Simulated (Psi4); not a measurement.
WNH2SClO: single-point calculation

System: WNH2SClO.
Method: r2SCAN/def2-TZVPP, RKS, dispersion D4, core potentials def2 (Psi4 1.11).

The geometry comes from this level: own PBE0/def2-TZVP.

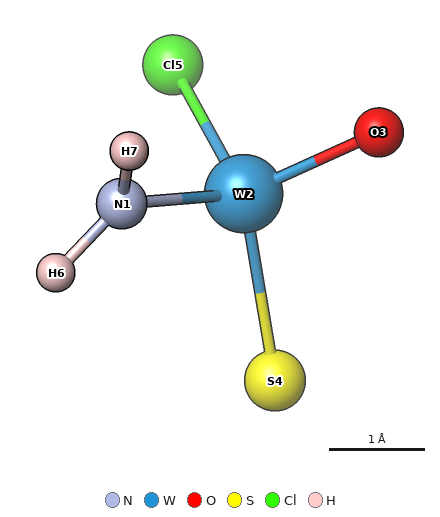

Fig. 1: The input geometry (ball-and-stick view, seen at a tilt; atoms are numbered from 1 in the order of the input). Sticks mark near contacts. Bond lengths as drawn: Cl–W 2.27 Å, H–N 1.01 Å, N–W 1.92 Å, O–W 1.69 Å and S–W 2.13 Å.

Input file (job.inp)
```
memory 3.3 GB

molecule {
  0 1
  N     -0.542980     0.701960     0.827620
  W      0.431480    -0.352200    -0.446800
  O      1.596440    -1.230800     0.414580
  S     -0.939620    -1.660090    -1.421650
  Cl     1.465380     0.974050    -1.970290
  H     -1.526250     0.919460     0.756530
  H     -0.172690     0.927690     1.740040
  units angstrom
  symmetry c1
}

set scf_type df
set dft_radial_points 99
set dft_spherical_points 590

energy('r2scan-d4/def2-TZVPP')
```

Run on 2 threads of AMD EPYC (Zen 3), 176 GiB of memory available, shared host.

Run as:
```bash
psi4 -i job.inp -o job.out -n 2
```

Log
```
Psi4 1.11 release

   => Loading Basis Set <=

    Name: DEF2-TZVPP
    Role: ORBITAL
    Keyword: BASIS

    !!!  WARNING: ECP capability is in beta. Please check occupations closely.  !!!

   => R2SCAN-D4(BJ,EEQ)ATM: Empirical Dispersion <=

        a1 =       0.515592
        a2 =       5.773429
       alp =      16.000000
        s6 =       1.000000
        s8 =       0.601875
        s9 =       1.000000
        ga =       3.000000
        gc =       2.000000
        wf =       6.000000

         ---------------------------------------------------------
                                   SCF
                              RKS Reference
                        2 Threads,   3147 MiB Core
         ---------------------------------------------------------

  ==> Geometry <==

    Molecular point group: c1
    Full point group: C1

    Geometry (in Angstrom), charge = 0, multiplicity = 1:

       Center              X                  Y                   Z               Mass
    ------------   -----------------  -----------------  -----------------  -----------------
         N           -0.955808694775     1.026442782233     1.449045367060    14.003074004430
         W            0.018651305225    -0.027717217767     0.174625367060   183.950930920000
         O            1.183611305225    -0.906317217767     1.036005367060    15.994914619570
         S           -1.352448694775    -1.335607217767    -0.800224632940    31.972071174400
         CL           1.052551305225     1.298532782233    -1.348864632940    34.968852682000
         H           -1.939078694775     1.243942782233     1.377955367060     1.007825032230
         H           -0.585518694775     1.252172782233     2.361465367060     1.007825032230

  Running in c1 symmetry.

  Rotational constants: A =      0.08186  B =      0.05774  C =      0.04718 [cm^-1]
  Rotational constants: A =   2454.06600  B =   1731.06198  C =   1414.35706 [MHz]
  Nuclear repulsion =  327.767808978591177

  Charge       = 0
  Multiplicity = 1
  Electrons    = 64
  Nalpha       = 32
  Nbeta        = 32

  ==> Algorithm <==

  SCF Algorithm Type is DF.
  DIIS enabled.
  MOM disabled.
  Fractional occupation disabled.
  Guess Type is SAD.
  Energy threshold   = 1.00e-06
  Density threshold  = 1.00e-06
  Integral threshold = 1.00e-12

  ==> Primary Basis <==

  Basis Set: DEF2-TZVPP
    Blend: DEF2-TZVPP
    Number of shells: 78
    Number of basis functions: 230
    Number of Cartesian functions: 269
    Spherical Harmonics?: true
    Max angular momentum: 4

  Core potential: DEF2-TZVPP
    Number of shells: 4
    Number of ECP primitives: 10
    Number of ECP core electrons: 60
    Max angular momentum: 3

  ==> DFT Potential <==

   => LibXC <=

    Version 7.1.2

   => Composite Functional: R2SCAN-D4BJEEQATM <=

    r2SCAN Meta-GGA XC Functional  (0.1021/acs.jpclett.0c02405)

    Deriv               =              1
    GGA                 =           TRUE
    Meta                =           TRUE

    Exchange Hybrid     =          FALSE
    MP2 Hybrid          =          FALSE

   => Exchange Functionals <=

    1.0000   XC_MGGA_X_R2SCAN

   => Correlation Functionals <=

    1.0000   XC_MGGA_C_R2SCAN

   => LibXC Density Thresholds  <==

    XC_MGGA_C_R2SCAN:  1.00E-15
    XC_MGGA_X_R2SCAN:  1.00E-11

   => Molecular Quadrature <=

    Radial Scheme          =       TREUTLER
    Pruning Scheme         =           NONE
    Nuclear Scheme         =       TREUTLER

    Blocking Scheme        =         OCTREE
    BS radius alpha        =              1
    Pruning alpha          =              1
    Radial Points          =             99
    Spherical Points       =            590
    Total Points           =         389149
    Total Blocks           =           2867
    Max Points             =            256
    Max Functions          =            211
    Weights Tolerance      =       1.00E-15

   => Loading Basis Set <=

    Name: (DEF2-TZVPP AUX)
    Role: JKFIT
    Keyword: DF_BASIS_SCF

  ==> Integral Setup <==

  DFHelper Memory: AOs need 0.264 GiB; user supplied 0.264 GiB.
  SCF_SUBTYPE=INCORE selected. In-core MEM_DF algorithm will be used.
  Using in-core AOs.

  ==> MemDFJK: Density-Fitted J/K Matrices <==

    J tasked:                   Yes
    K tasked:                    No
    wK tasked:                   No
    Memory [MiB]:               270
    Algorithm:                 Core
    Schwarz Cutoff:           1E-12
    Mask sparsity (%):       7.8299
    Fitting Condition:        1E-10

   => Auxiliary Basis Set <=

  Basis Set: (DEF2-TZVPP AUX)
    Blend: DEF2-UNIVERSAL-JKFIT
    Number of shells: 183
    Number of basis functions: 673
    Number of Cartesian functions: 877
    Spherical Harmonics?: true
    Max angular momentum: 6

  Cached 33.3% of DFT collocation blocks in 1.411 [GiB].

  Minimum eigenvalue in the overlap matrix is 8.6186186718E-04.
  Reciprocal condition number of the overlap matrix is 1.3224354855E-04.
    Using symmetric orthogonalization.

  ==> Pre-Iterations <==

  SCF Guess: Superposition of Atomic Densities via on-the-fly atomic UHF (no occupation information).

   -------------------------
    Irrep   Nso     Nmo
   -------------------------
     A        230     230
   -------------------------
    Total     230     230
   -------------------------

  ==> Iterations <==

                           Total Energy        Delta E     RMS |[F,P]|

   @DF-RKS iter SAD: -1055.96291161859949   -1.05596e+03   0.00000e+00
   @DF-RKS iter   1: -1055.99551635054809   -3.26047e-02   6.62811e-03 ADIIS/DIIS
   @DF-RKS iter   2: -1046.04556029769560    9.94996e+00   1.93793e-02 ADIIS/DIIS
   @DF-RKS iter   3: -1056.58256352766557   -1.05370e+01   3.57849e-03 ADIIS/DIIS
   @DF-RKS iter   4: -1056.27740262462657    3.05161e-01   5.27510e-03 ADIIS/DIIS
   @DF-RKS iter   5: -1056.86601710823197   -5.88614e-01   1.10729e-03 ADIIS/DIIS
   @DF-RKS iter   6: -1056.88018564245681   -1.41685e-02   8.01516e-04 ADIIS/DIIS
   @DF-RKS iter   7: -1056.89478999213975   -1.46043e-02   4.36187e-04 ADIIS/DIIS
   @DF-RKS iter   8: -1056.89932424643007   -4.53425e-03   6.67406e-05 DIIS
   @DF-RKS iter   9: -1056.89940212155102   -7.78751e-05   2.72508e-05 DIIS
   @DF-RKS iter  10: -1056.89941745978695   -1.53382e-05   7.64206e-06 DIIS
   @DF-RKS iter  11: -1056.89941933154023   -1.87175e-06   1.68705e-06 DIIS
   @DF-RKS iter  12: -1056.89941940633048   -7.47903e-08   4.32953e-07 DIIS
  Energy and wave function converged.

  ==> Post-Iterations <==

   Electrons on quadrature grid:
      Ntotal   =   63.9999998720 ; deviation = -1.280e-07

    Orbital Energies [Eh]
    ---------------------

    Doubly Occupied:

       1A   -101.200297     2A    -88.527039     3A    -18.985091
       4A    -14.205335     5A     -9.377893     6A     -7.842103
       7A     -7.118003     8A     -7.115002     9A     -7.114557
      10A     -5.784730    11A     -5.783669    12A     -5.781823
      13A     -2.999371    14A     -1.672492    15A     -1.658790
      16A     -1.655360    17A     -0.899627    18A     -0.852802
      19A     -0.788875    20A     -0.644292    21A     -0.513942
      22A     -0.443946    23A     -0.395507    24A     -0.381381
      25A     -0.373364    26A     -0.361810    27A     -0.346722
      28A     -0.318893    29A     -0.310957    30A     -0.295339
      31A     -0.267452    32A     -0.250856

    Virtual:

      33A     -0.117676    34A     -0.109947    35A     -0.068494
      36A     -0.057122    37A     -0.035572    38A     -0.005397
      39A      0.060606    40A      0.082196    41A      0.113312
      42A      0.134618    43A      0.149182    44A      0.172943
      45A      0.189565    46A      0.194488    47A      0.214873
      48A      0.243527    49A      0.254961    50A      0.267732
      51A      0.284103    52A      0.292908    53A      0.314338
      54A      0.319189    55A      0.322001    56A      0.334496
      57A      0.358094    58A      0.364482    59A      0.370829
      60A      0.405866    61A      0.420983    62A      0.435312
      63A      0.436821    64A      0.450531    65A      0.461964
      66A      0.478333    67A      0.505193    68A      0.524999
      69A      0.537041    70A      0.557267    71A      0.576483
      72A      0.609800    73A      0.639077    74A      0.660463
      75A      0.684196    76A      0.691452    77A      0.732200
      78A      0.748572    79A      0.773058    80A      0.814949
      81A      0.825849    82A      0.843261    83A      0.881643
      84A      0.885941    85A      0.915278    86A      0.981492
      87A      1.001912    88A      1.020228    89A      1.061449
      90A      1.081879    91A      1.110855    92A      1.122388
      93A      1.158826    94A      1.206161    95A      1.300737
      96A      1.359937    97A      1.372092    98A      1.402410
      99A      1.411318   100A      1.425574   101A      1.442422
     102A      1.474808   103A      1.496730   104A      1.514263
     105A      1.524221   106A      1.541274   107A      1.546243
     108A      1.574366   109A      1.594152   110A      1.649071
     111A      1.651779   112A      1.686443   113A      1.705533
     114A      1.719419   115A      1.742357   116A      1.763991
     117A      1.804414   118A      1.814986   119A      1.835147
     120A      1.872130   121A      1.876353   122A      1.879857
     123A      1.892474   124A      1.912821   125A      1.941642
     126A      1.980426   127A      1.986497   128A      2.006494
     129A      2.056966   130A      2.076531   131A      2.088425
     132A      2.090696   133A      2.108480   134A      2.124461
     135A      2.166731   136A      2.216177   137A      2.249231
     138A      2.256538   139A      2.262563   140A      2.277002
     141A      2.282515   142A      2.297007   143A      2.306659
     144A      2.348886   145A      2.369889   146A      2.414195
     147A      2.430927   148A      2.467909   149A      2.484966
     150A      2.528612   151A      2.667606   152A      2.699074
     153A      2.711283   154A      2.739145   155A      2.821264
     156A      2.841307   157A      2.906174   158A      2.940842
     159A      3.003930   160A      3.015080   161A      3.089664
     162A      3.149049   163A      3.188227   164A      3.248866
     165A      3.300225   166A      3.366634   167A      3.459910
     168A      3.548299   169A      3.567629   170A      3.665790
     171A      3.778782   172A      3.933221   173A      3.996042
     174A      4.067707   175A      4.078928   176A      4.136317
     177A      4.253982   178A      4.346775   179A      4.412193
     180A      4.576420   181A      4.590974   182A      4.682314
     183A      4.746747   184A      4.913338   185A      4.992712
     186A      5.210264   187A      5.222114   188A      5.338323
     189A      5.347943   190A      5.465280   191A      5.497021
     192A      5.529229   193A      5.607882   194A      5.642134
     195A      5.730245   196A      5.788210   197A      5.835935
     198A      6.202755   199A      6.380415   200A      6.400780
     201A      6.585538   202A      6.605971   203A      6.713559
     204A      6.716456   205A      6.769326   206A      6.809736
     207A      6.841160   208A      6.874166   209A      6.892066
     210A      6.935556   211A      8.047062   212A      8.047912
     213A      8.151837   214A      8.154738   215A      8.191947
     216A      8.930304   217A      8.937153   218A      9.234630
     219A     10.778225   220A     10.780471   221A     11.153835
     222A     18.884772   223A     25.019013   224A     32.535359
     225A     43.653290   226A     45.504904   227A     46.605967
     228A     47.128285   229A     71.163940   230A    583.771121

    Final Occupation by Irrep:
              A
    DOCC [    32 ]
    NA   [    32 ]
    NB   [    32 ]

  @DF-RKS Final Energy: -1056.89941940633048

   => Energetics <=

    Nuclear Repulsion Energy =            327.7678089785911766
    One-Electron Energy =               -2131.2720302712464218
    Two-Electron Energy =                 824.3515260994818163
    DFT Exchange-Correlation Energy =     -77.7446947909419066
    Empirical Dispersion Energy =          -0.0020294222151905
    VV10 Nonlocal Energy =                  0.0000000000000000
    Total Energy =                      -1056.8994194063304803

Computation Completed

Properties will be evaluated at   0.000000,   0.000000,   0.000000 [a0]

Properties computed using the SCF density matrix

 Multipole Moments:

 ------------------------------------------------------------------------------------
     Multipole            Electronic (a.u.)      Nuclear  (a.u.)        Total (a.u.)
 ------------------------------------------------------------------------------------

 L = 1.  Multiply by 2.5417464519 to convert [e a0] to [Debye]
 Dipole X            :          5.4340330           -6.1058118           -0.6717788
 Dipole Y            :         -4.1150762            5.1929259            1.0778497
 Dipole Z            :         21.8903475          -21.0114047            0.8789428
 Magnitude           :                                                    1.5445346

 ------------------------------------------------------------------------------------

	total time  =        103 seconds =       1.72 minutes

    Psi4 run time: 0:01:42.94
```

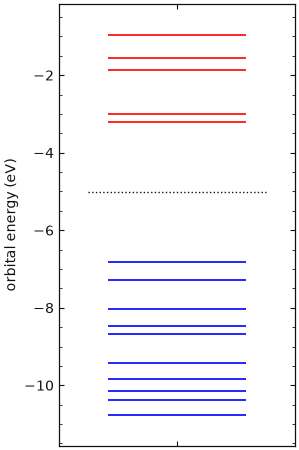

Fig. 2: Orbital energies near the frontier; the dotted line parts filled from empty levels, and levels within 0.02 eV of each other stand side by side. Highest filled −6.83 eV, lowest empty −3.20 eV, 3.63 eV apart.

Key numbers

| quantity | value |
| --- | --- |
| outcome | converged |
| total energy | −1056.899419 hartree |
| dispersion energy | −0.002029 hartree |
| basis functions | 230 |
| HOMO | −6.83 eV |
| LUMO | −3.20 eV |
| dipole moment | 3.93 D |
| wall time | 1.8 min (CPU time 6.4 min) |
| peak memory | 1.9 GiB |
